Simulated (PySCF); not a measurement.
# C₄H₇BO₂: a tour of settings, part 2 of 2

PySCF 2.14.0. Atoms count from 0. Earlier steps stand in the parts before.

## (4) Shielding tensors: PBE0/pcSseg-1

What the job is given:

```
{"job": {"kind": "nmr", "xc": "PBE0", "basis": "pcSseg-1", "pop": true}, "charge": 0, "multiplicity": 1}
C      2.793909     0.010843     1.164697
C      1.534564    -0.137142     0.462817
C      0.518547    -0.282460    -0.157931
C     -0.761684    -0.415818    -0.824137
B     -1.977784     0.143082     0.069741
O     -1.794931     0.685334     1.301385
O     -3.227596     0.069798    -0.430337
H      3.621343     0.002827     0.455183
H      2.927886    -0.809906     1.869676
H      2.810688     0.953066     1.713303
H     -0.931385    -1.467752    -1.066162
H     -0.726450     0.120141    -1.775695
H     -0.885671     0.705214     1.603836
H     -3.902113     0.422300     0.151507
```

Method: GIAO PBE0/pcSseg-1 NMR shielding, non-relativistic, gas phase.

Standard output:

```text
coarse grid: 11944 points
cycle   1  E = -331.3737933568  dE =  9.868e-01  |g| = 8.802e-01  |ddm| = 3.731e+00
cycle   2  E = -331.2852695682  dE =  8.852e-02  |g| = 1.152e+00  |ddm| = 1.605e+00
cycle   3  E = -331.5174977959  dE = -2.322e-01  |g| = 9.688e-02  |ddm| = 8.901e-01
cycle   4  E = -331.5193663447  dE = -1.869e-03  |g| = 3.335e-02  |ddm| = 1.311e-01
cycle   5  E = -331.5195397206  dE = -1.734e-04  |g| = 2.142e-02  |ddm| = 4.199e-02
cycle   6  E = -331.5196458137  dE = -1.061e-04  |g| = 4.124e-03  |ddm| = 1.785e-02
cycle   7  E = -331.5196497927  dE = -3.979e-06  |g| = 8.327e-04  |ddm| = 3.980e-03
final grid: 116064 points
cycle   8  E = -331.5802537609  dE = -3.813e-05  |g| = 8.978e-03  |ddm| = 4.474e-02
cycle   9  E = -331.5802442477  dE =  9.513e-06  |g| = 1.168e-02  |ddm| = 1.643e-02
cycle  10  E = -331.5802704263  dE = -2.618e-05  |g| = 1.025e-03  |ddm| = 8.315e-03
cycle  11  E = -331.5802706368  dE = -2.105e-07  |g| = 1.382e-04  |ddm| = 9.839e-04
cycle  12  E = -331.5802706390  dE = -2.186e-09  |g| = 9.813e-05  |ddm| = 1.586e-04
cycle  13  E = -331.5802706407  dE = -1.702e-09  |g| = 1.353e-05  |ddm| = 7.355e-05
cycle  14  E = -331.5802706407  dE = -3.092e-11  |g| = 4.685e-06  |ddm| = 1.452e-05
converged SCF energy = -331.5802706407

GIAO shielding tensors (ppm)
atom      isotropic    diamagn.    paramagn.     s11        s22        s33       span
  0 C      182.259     253.167     -70.908    174.908    175.136    196.733     21.825
  1 C      105.475     268.088    -162.612     21.718     21.962    272.745    251.027
  2 C      101.702     265.524    -163.822     10.179     20.232    274.694    264.515
  3 C      180.701     258.651     -77.950    168.739    175.865    197.498     28.760
  4 B       72.183     194.010    -121.827     58.562     63.349     94.639     36.077
  5 O      205.530     390.817    -185.287     79.462    248.260    288.867    209.405
  6 O      223.857     382.681    -158.825    121.667    263.533    286.369    164.702
  7 H       29.662      28.402       1.260     24.352     27.826     36.808     12.456
  8 H       29.743      28.902       0.841     24.600     27.998     36.631     12.031
  9 H       29.798      29.934      -0.137     24.469     28.360     36.563     12.094
 10 H       29.931      30.666      -0.734     24.279     29.163     36.352     12.073
 11 H       29.930      31.199      -1.269     24.277     29.151     36.362     12.085
 12 H       26.131      34.810      -8.680     18.454     25.276     34.662     16.209
 13 H       27.542      28.971      -1.428     21.555     23.126     37.945     16.390
```

It took 15 s on 1 thread of Arm Neoverse V1, shared host; peak memory 0.83 GiB.

In short: δ C2 85.2, C1 81.4, C3 6.2, C0 4.7, H12 4.88, H7 1.98 ppm (means over like atoms).

## (5) Nuclear shieldings: CAM-B3LYP/pcSseg-1

Settings changed since step 4:

```diff
@@ -1,2 +1,2 @@
-{"job": {"kind": "nmr", "xc": "PBE0", "basis": "pcSseg-1", "pop": true}, "charge": 0, "multiplicity": 1}
+{"job": {"kind": "nmr", "xc": "CAM-B3LYP", "basis": "pcSseg-1", "pop": false}, "charge": 0, "multiplicity": 1}
 C      2.793909     0.010843     1.164697
```

With the program's defaults for keys left out, this is: GIAO CAM-B3LYP/pcSseg-1 NMR shielding, non-relativistic, gas phase.

Standard output:

```text
coarse grid: 11944 points
cycle   1  E = -331.5965308673  dE =  1.126e+00  |g| = 8.924e-01  |ddm| = 3.733e+00
cycle   2  E = -331.5702241675  dE =  2.631e-02  |g| = 1.029e+00  |ddm| = 1.349e+00
cycle   3  E = -331.7429753880  dE = -1.728e-01  |g| = 6.592e-02  |ddm| = 6.739e-01
cycle   4  E = -331.7437876940  dE = -8.123e-04  |g| = 3.011e-02  |ddm| = 8.735e-02
cycle   5  E = -331.7439639635  dE = -1.763e-04  |g| = 1.528e-02  |ddm| = 3.613e-02
cycle   6  E = -331.7440147047  dE = -5.074e-05  |g| = 3.507e-03  |ddm| = 1.242e-02
cycle   7  E = -331.7440177076  dE = -3.003e-06  |g| = 5.495e-04  |ddm| = 3.577e-03
final grid: 116064 points
cycle   8  E = -331.8191559063  dE = -3.732e-05  |g| = 3.600e-03  |ddm| = 2.152e-02
cycle   9  E = -331.8191570225  dE = -1.116e-06  |g| = 2.941e-03  |ddm| = 6.248e-03
cycle  10  E = -331.8191589469  dE = -1.924e-06  |g| = 3.938e-04  |ddm| = 2.111e-03
cycle  11  E = -331.8191589637  dE = -1.678e-08  |g| = 2.787e-04  |ddm| = 4.442e-04
cycle  12  E = -331.8191589808  dE = -1.707e-08  |g| = 5.138e-05  |ddm| = 2.230e-04
cycle  13  E = -331.8191589814  dE = -6.156e-10  |g| = 1.237e-05  |ddm| = 5.583e-05
converged SCF energy = -331.8191589814

GIAO shielding tensors (ppm)
atom      isotropic    diamagn.    paramagn.     s11        s22        s33       span
  0 C      181.696     251.890     -70.193    174.963    175.229    194.896     19.933
  1 C      102.721     269.100    -166.379     17.219     17.457    273.486    256.267
  2 C       98.745     267.258    -168.513      5.121     15.468    275.645    270.524
  3 C      179.891     258.125     -78.234    168.167    175.543    195.964     27.797
  4 B       69.613     193.763    -124.150     54.948     60.601     93.291     38.343
  5 O      209.411     392.066    -182.655     84.952    253.739    289.540    204.588
  6 O      226.303     383.017    -156.714    124.812    268.054    286.044    161.232
  7 H       29.784      28.117       1.667     24.498     28.010     36.844     12.346
  8 H       29.863      28.688       1.175     24.741     28.180     36.668     11.927
  9 H       29.918      29.848       0.070     24.620     28.542     36.594     11.974
 10 H       30.090      30.579      -0.488     24.480     29.373     36.418     11.938
 11 H       30.089      31.174      -1.085     24.479     29.362     36.427     11.949
 12 H       26.180      35.208      -9.028     18.453     25.234     34.852     16.399
 13 H       27.564      28.966      -1.402     21.573     23.175     37.945     16.372
```

Wall time 18 s (1 thread of Arm Neoverse V1, shared host); peak memory 0.88 GiB.

This run: δ C2 86.4, C1 82.4, C3 5.2, C0 3.4, H12 4.91, H7 1.92 ppm (means over like atoms).

## (6) Nuclear shieldings: OPBE/IGLO-II

Settings changed since step 5:

```diff
@@ -1,2 +1,2 @@
-{"job": {"kind": "nmr", "xc": "CAM-B3LYP", "basis": "pcSseg-1", "pop": false}, "charge": 0, "multiplicity": 1}
+{"job": {"kind": "nmr", "xc": "OPBE", "basis": "IGLO-II", "pop": false}, "charge": 0, "multiplicity": 1}
 C      2.793909     0.010843     1.164697
```

With the program's defaults for keys left out, this is: GIAO OPBE/IGLO-II NMR shielding, non-relativistic, gas phase.

Standard output:

```text
coarse grid: 11944 points
cycle   1  E = -331.7249911064  dE =  8.564e-01  |g| = 1.023e+00  |ddm| = 3.131e+00
cycle   2  E = -331.3935538981  dE =  3.314e-01  |g| = 1.673e+00  |ddm| = 2.152e+00
cycle   3  E = -331.9230315565  dE = -5.295e-01  |g| = 1.791e-01  |ddm| = 1.562e+00
cycle   4  E = -331.9294248635  dE = -6.393e-03  |g| = 6.469e-02  |ddm| = 1.848e-01
cycle   5  E = -331.9300155074  dE = -5.906e-04  |g| = 4.357e-02  |ddm| = 6.557e-02
cycle   6  E = -331.9304413127  dE = -4.258e-04  |g| = 1.273e-02  |ddm| = 3.154e-02
cycle   7  E = -331.9304795517  dE = -3.824e-05  |g| = 2.901e-03  |ddm| = 9.074e-03
cycle   8  E = -331.9304807505  dE = -1.199e-06  |g| = 1.589e-03  |ddm| = 2.739e-03
final grid: 116064 points
cycle   9  E = -331.9236584886  dE = -3.439e-04  |g| = 2.457e-02  |ddm| = 4.531e-02
cycle  10  E = -331.9234374252  dE =  2.211e-04  |g| = 4.261e-02  |ddm| = 3.650e-02
cycle  11  E = -331.9237531666  dE = -3.157e-04  |g| = 3.995e-03  |ddm| = 2.522e-02
cycle  12  E = -331.9237545776  dE = -1.411e-06  |g| = 3.085e-03  |ddm| = 3.993e-03
cycle  13  E = -331.9237568874  dE = -2.310e-06  |g| = 6.181e-04  |ddm| = 2.117e-03
cycle  14  E = -331.9237569811  dE = -9.373e-08  |g| = 9.106e-05  |ddm| = 4.941e-04
cycle  15  E = -331.9237569821  dE = -1.006e-09  |g| = 5.928e-05  |ddm| = 9.807e-05
cycle  16  E = -331.9237569827  dE = -6.230e-10  |g| = 1.216e-05  |ddm| = 4.413e-05
converged SCF energy = -331.9237569827

GIAO shielding tensors (ppm)
atom      isotropic    diamagn.    paramagn.     s11        s22        s33       span
  0 C      184.409     246.939     -62.530    175.910    176.044    201.273     25.363
  1 C      114.229     268.773    -154.543     35.658     35.898    271.132    235.474
  2 C      110.381     268.776    -158.395     25.297     33.810    272.035    246.738
  3 C      182.441     248.983     -66.542    169.521    176.465    201.337     31.817
  4 B       78.771     197.287    -118.516     68.271     71.194     96.847     28.576
  5 O      207.839     393.305    -185.466     83.529    249.625    290.363    206.834
  6 O      227.031     380.976    -153.945    128.492    264.248    288.354    159.861
  7 H       30.039      28.833       1.206     24.920     28.270     36.926     12.006
  8 H       30.113      29.154       0.959     25.148     28.422     36.770     11.623
  9 H       30.158      29.741       0.417     25.019     28.763     36.692     11.673
 10 H       30.141      30.299      -0.157     24.664     29.444     36.316     11.652
 11 H       30.138      30.605      -0.467     24.662     29.431     36.321     11.659
 12 H       26.907      34.432      -7.525     19.583     26.445     34.693     15.110
 13 H       28.449      29.262      -0.813     22.886     24.464     37.998     15.113
```

Run time: 26 s. Hardware: 1 thread of Arm Neoverse V1, shared host.

Key values: δ C2 79.7, C1 75.8, C3 7.6, C0 5.7, H12 4.32, H7 1.89 ppm (means over like atoms).

## (7) Side by side: NMR shifts

Shifts (ppm) of some atoms, chosen among heavy atoms and hydrogens apart, means over like atoms, with basis size and wall time:

```csv
run,C2,C1,C3,C0,H12,H10,O5,functions,time
BP86/aug-cc-pVDZ,74.2,71.2,7.3,5.5,4.52,2.08,114.5,224,27 s
PBE0/pcSseg-1,85.2,81.4,6.2,4.7,4.88,1.79,121.4,154,15 s
CAM-B3LYP/pcSseg-1,86.4,82.4,5.2,3.4,4.91,1.69,122.3,154,18 s
OPBE/IGLO-II,79.7,75.8,7.6,5.7,4.32,1.86,118.6,196,26 s
```

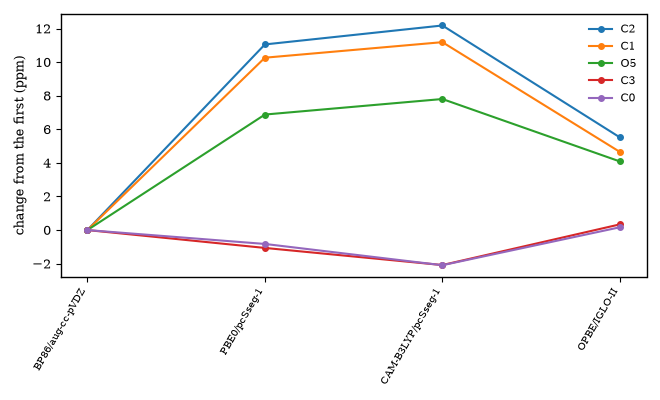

How five of the tabulated atoms move from run to run.

## (8) What came out

What follows sums up all 2 parts.

| quantity | value |
| --- | --- |
| largest coupling of the table (HCTH407/pcSseg-1) | 1J(C,C) C1–C2, 204.0 Hz |
| 13C shifts against TMS (BP86/aug-cc-pVDZ) | 74.2, 71.2, 7.3, 5.5 ppm |
| 1H shifts against TMS (BP86/aug-cc-pVDZ, means over atoms taken as alike) | 4.52, 2.12, 2.08 ppm |
| 17O shifts against H2O (BP86/aug-cc-pVDZ, means over atoms taken as alike) | 114.5 ppm |
| shieldings of B (BP86/aug-cc-pVDZ) | B4 78.9 ppm |
| range of the shift of C2 | 74.2 to 86.4 ppm |

What this shows: Single values in the summary come from the first sound run of each kind (HCTH407/pcSseg-1; BP86/aug-cc-pVDZ), which need not be the best level. In the run at HCTH407/pcSseg-1, the largest coupling of the table is C1–C2, 204.0 Hz, of which the Fermi-contact term gives 197.8 Hz. Couplings across rotatable bonds belong to this one conformer; where others are populated, the observed values are averages. Among the atoms with a shift in every run: Across the 4 runs the shift of C2 moves most, between 74.2 (BP86/aug-cc-pVDZ) and 86.4 ppm (CAM-B3LYP/pcSseg-1). Couplings from bases without tight functions are rough.
